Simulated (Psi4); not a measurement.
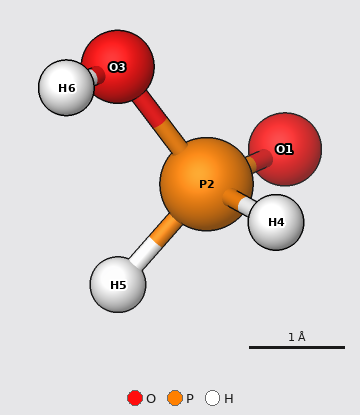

**Figure 1.** The structure as given in the input (ball-and-stick view, seen at a tilt; atoms are numbered from 1 in the order of the input). Bond lengths as drawn: H–O 0.97 Å, H–P 1.42 Å and O–P 1.50 to 1.64 Å.

Run report: PH$_{3}$O$_{2}$, single-point calculation

System: PH$_{3}$O$_{2}$.
Method: MP2/def2-TZVPP, RHF (Psi4 1.11).

The geometry was optimised with CAM-B3LYP/aug-cc-pVDZ.

**The input (h3o2p.py)**
```python
import psi4

psi4.set_memory('1600 MB')
psi4.set_num_threads(1)
psi4.set_output_file('run.log', False)

with open('h3o2p.xyz') as f:
    atoms = ''.join(f.readlines()[2:])
molecule = psi4.geometry('0 1\n' + atoms + '')

options = {'basis': 'def2-TZVPP', 'num_frozen_docc': 7}
psi4.set_options(options)

e_tot, wfn = psi4.energy('mp2', molecule=molecule, return_wfn=True)
print(f'total energy {e_tot:.8f} hartree = {e_tot * 27.211386:.5f} eV')
```

**File h3o2p.xyz**
```
6
H3O2P
O     -0.307045    -1.546632    -0.953629
P     -0.161815    -0.176414    -0.370497
O      0.554637    -0.168159     1.109743
H     -1.378677     0.530897    -0.153360
H      0.631470     0.732388    -1.127441
H      0.655763     0.710023     1.500383
```

Machine: 1 thread of Intel Xeon @ 2.50GHz (Skylake/Cascade Lake), 96 GiB of memory available, shared host.

Launched with:
```bash
python h3o2p.py
```

**Output**
```
:17:34:30,892 INFO     [psi4.driver.task_planner:259] PLANNING Atomic:  keywords={'NUM_FROZEN_DOCC': 7, 'function_kwargs': {}}
:17:34:30,900 INFO     [psi4.driver.driver:531] Compute energy(): method=mp2, basis=def2-tzvpp, molecule=default, nre=121.83622347731702
:17:34:33,642 INFO     [psi4.driver.driver:534] Return energy(): -492.9742389915135

                            Additional Code Authors

             Previous Authors, Complete List of Code Contributors,

    -----------------------------------------------------------------------

    Memory:     1.5 GiB
    Threads:    1
                ecpint, einsums, f̶o̶r̶t̶e̶, gauxc, gcp, g̶d̶m̶a̶, geometric, g̶p̶u̶_̶d̶f̶c̶c̶,
                i̶n̶t̶e̶g̶r̶a̶t̶o̶r̶x̶x̶, i̶p̶i̶, libefp, m̶d̶i̶, m̶p̶2̶d̶, m̶r̶c̶c̶, ooo,
                o̶p̶e̶n̶f̶e̶r̶m̶i̶o̶n̶p̶s̶i̶4̶, pcmsolver, p̶s̶i̶4̶f̶o̶c̶k̶c̶i̶, p̶s̶i̶x̶a̶s̶,
                p̶y̶e̶i̶n̶s̶u̶m̶s̶, r̶e̶s̶p̶, s̶i̶m̶i̶n̶t̶, s̶n̶s̶m̶p̶2̶,
                v̶2̶r̶d̶m̶_̶c̶a̶s̶s̶c̶f̶

    SCF Algorithm Type (re)set to DF.

   => Loading Basis Set <=

    Name: DEF2-TZVPP
    Role: ORBITAL
    Keyword: BASIS

         ---------------------------------------------------------
                                   SCF
                              RHF Reference
                        1 Threads,   1525 MiB Core
         ---------------------------------------------------------

  ==> Geometry <==

    Molecular point group: c1
    Full point group: C1

    Geometry (in Angstrom), charge = 0, multiplicity = 1:

       Center              X                  Y                   Z               Mass
    ------------   -----------------  -----------------  -----------------  -----------------
         O           -0.289708785298    -1.078307017505    -0.820915787419    15.994914619570
         P           -0.144478785298     0.291910982495    -0.237783787419    30.973761998420
         O            0.571973214702     0.300165982495     1.242456212581    15.994914619570
         H           -1.361340785298     0.999221982495    -0.020646787419     1.007825032230
         H            0.648806214702     1.200712982495    -0.994727787419     1.007825032230
         H            0.673099214702     1.178347982495     1.633096212581     1.007825032230

  Running in c1 symmetry.

  Rotational constants: A =      0.96515  B =      0.26980  C =      0.22513 [cm^-1]
  Rotational constants: A =  28934.34748  B =   8088.26253  C =   6749.19157 [MHz]
  Nuclear repulsion =  121.836223477317020

  Charge       = 0
  Multiplicity = 1
  Electrons    = 34
  Nalpha       = 17
  Nbeta        = 17

  ==> Algorithm <==

  SCF Algorithm Type is DF.
  DIIS enabled.
  MOM disabled.
  Fractional occupation disabled.
  Guess Type is SAD.
  Energy threshold   = 1.00e-08
  Density threshold  = 1.00e-08
  Integral threshold = 1.00e-12

  ==> Primary Basis <==

  Basis Set: DEF2-TZVPP
    Blend: DEF2-TZVPP
    Number of shells: 54
    Number of basis functions: 146
    Number of Cartesian functions: 165
    Spherical Harmonics?: true
    Max angular momentum: 3

   => Loading Basis Set <=

    Name: (DEF2-TZVPP AUX)
    Role: JKFIT
    Keyword: DF_BASIS_SCF

  ==> Integral Setup <==

  DFHelper Memory: AOs need 0.058 GiB; user supplied 1.118 GiB.
  SCF_SUBTYPE=INCORE selected. In-core MEM_DF algorithm will be used.
  Using in-core AOs.

  ==> MemDFJK: Density-Fitted J/K Matrices <==

    J tasked:                   Yes
    K tasked:                   Yes
    wK tasked:                   No
    Memory [MiB]:              1144
    Algorithm:                 Core
    Schwarz Cutoff:           1E-12
    Mask sparsity (%):       1.0039
    Fitting Condition:        1E-10

   => Auxiliary Basis Set <=

  Basis Set: (DEF2-TZVPP AUX)
    Blend: DEF2-UNIVERSAL-JKFIT
    Number of shells: 106
    Number of basis functions: 336
    Number of Cartesian functions: 401
    Spherical Harmonics?: true
    Max angular momentum: 4

  Minimum eigenvalue in the overlap matrix is 2.1187036807E-03.
  Reciprocal condition number of the overlap matrix is 3.6864090061E-04.
    Using symmetric orthogonalization.

  ==> Pre-Iterations <==

  SCF Guess: Superposition of Atomic Densities via on-the-fly atomic UHF (no occupation information).

   -------------------------
    Irrep   Nso     Nmo
   -------------------------
     A        146     146
   -------------------------
    Total     146     146
   -------------------------

  ==> Iterations <==

                           Total Energy        Delta E     RMS |[F,P]|

   @DF-RHF iter SAD:  -491.67896947898316   -4.91679e+02   0.00000e+00
   @DF-RHF iter   1:  -492.14354218654250   -4.64573e-01   4.56539e-03 DIIS/ADIIS
   @DF-RHF iter   2:  -492.23224229173633   -8.87001e-02   3.61403e-03 DIIS/ADIIS
   @DF-RHF iter   3:  -492.32988770311027   -9.76454e-02   3.71695e-04 DIIS/ADIIS
   @DF-RHF iter   4:  -492.33141370119296   -1.52600e-03   1.47185e-04 DIIS/ADIIS
   @DF-RHF iter   5:  -492.33163431510445   -2.20614e-04   4.07996e-05 DIIS
   @DF-RHF iter   6:  -492.33165218874063   -1.78736e-05   7.03005e-06 DIIS
   @DF-RHF iter   7:  -492.33165353012129   -1.34138e-06   1.89377e-06 DIIS
   @DF-RHF iter   8:  -492.33165364673391   -1.16613e-07   6.60965e-07 DIIS
   @DF-RHF iter   9:  -492.33165366289518   -1.61613e-08   1.94580e-07 DIIS
   @DF-RHF iter  10:  -492.33165366425510   -1.35992e-09   5.11902e-08 DIIS
   @DF-RHF iter  11:  -492.33165366434952   -9.44169e-11   1.22402e-08 DIIS
   @DF-RHF iter  12:  -492.33165366435446   -4.94538e-12   2.28126e-09 DIIS
  Energy and wave function converged.

  ==> Post-Iterations <==

    Orbital Energies [Eh]
    ---------------------

    Doubly Occupied:

       1A    -80.065705     2A    -20.611888     3A    -20.515170
       4A     -7.592854     5A     -5.490667     6A     -5.490125
       7A     -5.488998     8A     -1.404706     9A     -1.291155
      10A     -0.855655    11A     -0.738193    12A     -0.650012
      13A     -0.602111    14A     -0.554661    15A     -0.535551
      16A     -0.466497    17A     -0.448047

    Virtual:

      18A      0.104214    19A      0.142276    20A      0.159705
      21A      0.179743    22A      0.205973    23A      0.301231
      24A      0.377948    25A      0.396850    26A      0.436782
      27A      0.443073    28A      0.481031    29A      0.485654
      30A      0.529625    31A      0.567274    32A      0.605556
      33A      0.615340    34A      0.644154    35A      0.662445
      36A      0.702085    37A      0.750150    38A      0.790881
      39A      0.819266    40A      0.836135    41A      0.921358
      42A      0.957774    43A      0.962716    44A      0.971580
      45A      1.043862    46A      1.072925    47A      1.119956
      48A      1.142140    49A      1.210071    50A      1.306013
      51A      1.432463    52A      1.456946    53A      1.516740
      54A      1.565604    55A      1.640215    56A      1.645611
      57A      1.679960    58A      1.706204    59A      1.744060
      60A      1.768026    61A      1.797259    62A      1.835457
      63A      1.969990    64A      1.989576    65A      2.011489
      66A      2.111978    67A      2.122926    68A      2.176150
      69A      2.203112    70A      2.254271    71A      2.344625
      72A      2.345966    73A      2.388473    74A      2.470078
      75A      2.559276    76A      2.581245    77A      2.776969
      78A      2.950820    79A      2.986830    80A      3.048092
      81A      3.181842    82A      3.223267    83A      3.265015
      84A      3.340491    85A      3.459506    86A      3.520446
      87A      3.529922    88A      3.574942    89A      3.601533
      90A      3.635954    91A      3.688285    92A      3.791480
      93A      3.881632    94A      3.895618    95A      3.940665
      96A      3.967151    97A      4.094300    98A      4.095248
      99A      4.122583   100A      4.146848   101A      4.213548
     102A      4.287261   103A      4.296112   104A      4.364098
     105A      4.379277   106A      4.398105   107A      4.492945
     108A      4.591265   109A      4.806052   110A      4.912769
     111A      5.218759   112A      5.519725   113A      5.557474
     114A      5.643055   115A      5.647834   116A      5.699198
     117A      5.739677   118A      5.786007   119A      5.809407
     120A      5.872375   121A      5.876323   122A      5.968518
     123A      6.421353   124A      6.428049   125A      6.824732
     126A      6.863970   127A      6.879404   128A      6.921588
     129A      6.927462   130A      7.005520   131A      7.055076
     132A      7.063418   133A      7.108732   134A      7.177283
     135A      7.278279   136A      7.400722   137A      7.442809
     138A      7.508612   139A      7.716511   140A      7.774595
     141A      8.360371   142A      8.609107   143A      9.067536
     144A     17.524454   145A     45.108648   146A     45.141042

    Final Occupation by Irrep:
              A
    DOCC [    17 ]
    NA   [    17 ]
    NB   [    17 ]

  @DF-RHF Final Energy:  -492.33165366435446

   => Energetics <=

    Nuclear Repulsion Energy =            121.8362234773170201
    One-Electron Energy =                -922.7317663072244613
    Two-Electron Energy =                 308.5638891655529505
    Total Energy =                       -492.3316536643544623

Computation Completed

Properties will be evaluated at   0.000000,   0.000000,   0.000000 [a0]

Properties computed using the SCF density matrix

 Multipole Moments:

 ------------------------------------------------------------------------------------
     Multipole            Electronic (a.u.)      Nuclear  (a.u.)        Total (a.u.)
 ------------------------------------------------------------------------------------

 L = 1.  Multiply by 2.5417464519 to convert [e a0] to [Debye]
 Dipole X            :         -0.0406546            0.0973177            0.0566631
 Dipole Y            :         -0.7769338            2.8947191            2.1177853
 Dipole Z            :         -0.2447256            0.7998988            0.5551733
 Magnitude           :                                                    2.1900782

 ------------------------------------------------------------------------------------

	total time  =          3 seconds =       0.05 minutes

  //>>>>>>>>>>>>>>>>>>>>>>>>>>>>>>>>>>>//
  //               DFMP2               //
  //<<<<<<<<<<<<<<<<<<<<<<<<<<<<<<<<<<<//

   => Loading Basis Set <=

    Name: (DEF2-TZVPP AUX)
    Role: RIFIT
    Keyword: DF_BASIS_MP2

	 --------------------------------------------------------
	                          DF-MP2
	      2nd-Order Density-Fitted Moller-Plesset Theory
	              RMP2 Wavefunction,   1 Threads

	 --------------------------------------------------------

   => Auxiliary Basis Set <=

  Basis Set: (DEF2-TZVPP AUX)
    Blend: DEF2-TZVPP-RI
    Number of shells: 107
    Number of basis functions: 365
    Number of Cartesian functions: 452
    Spherical Harmonics?: true
    Max angular momentum: 4

	 --------------------------------------------------------
	                 NBF =   146, NAUX =   365
	 --------------------------------------------------------
	   CLASS    FOCC     OCC    AOCC    AVIR     VIR    FVIR
	   PAIRS       7      17      10     129     129       0
	 --------------------------------------------------------

	-----------------------------------------------------------
	 ==================> DF-MP2 Energies <====================
	-----------------------------------------------------------
	 Reference Energy          =    -492.3316536643544623 [Eh]
	 Singles Energy            =      -0.0000000000000000 [Eh]
	 Same-Spin Energy          =      -0.1587732138626178 [Eh]
	 Opposite-Spin Energy      =      -0.4838121132964521 [Eh]
	 Correlation Energy        =      -0.6425853271590698 [Eh]
	 Total Energy              =    -492.9742389915135163 [Eh]
	-----------------------------------------------------------
	 ================> DF-SCS-MP2 Energies <==================
	-----------------------------------------------------------
	 SCS Same-Spin Scale       =       0.3333333333333333 [-]
	 SCS Opposite-Spin Scale   =       1.2000000000000000 [-]
	 SCS Same-Spin Energy      =      -0.0529244046208726 [Eh]
	 SCS Opposite-Spin Energy  =      -0.5805745359557425 [Eh]
	 SCS Correlation Energy    =      -0.6334989405766150 [Eh]
	 SCS Total Energy          =    -492.9651526049310633 [Eh]
	-----------------------------------------------------------

	total time  =          0 seconds =       0.00 minutes
```

**Standard output**
```
Memory set to   1.490 GiB by Python driver.
  Threads set to 1 by Python driver.
total energy -492.97423899 hartree = -13414.51231 eV
```

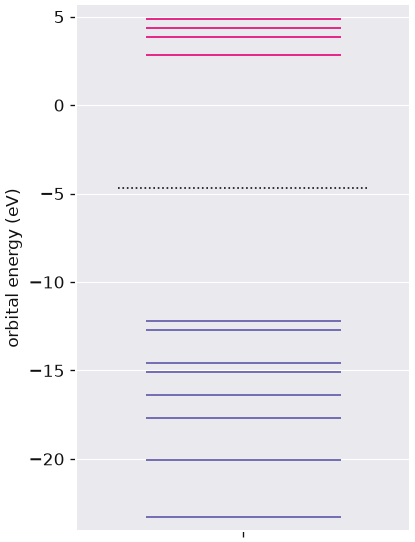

**Figure 2.** Orbital energies near the frontier (SCF reference); the dotted line parts filled from empty levels, and levels within 0.02 eV of each other stand side by side. Highest filled −12.19 eV, lowest empty 2.84 eV, 15.03 eV apart.

**Key numbers**

- outcome: converged
- total energy: −492.974239 hartree
- SCF energy: −492.331654 hartree
- MP2 energy: −492.974239 hartree
- correlation energy: −0.642585 hartree
- basis functions: 146
- HOMO of the SCF reference: −12.19 eV
- LUMO of the SCF reference: 2.84 eV
- wall time: 4.2 s
- peak memory: 0.26 GiB
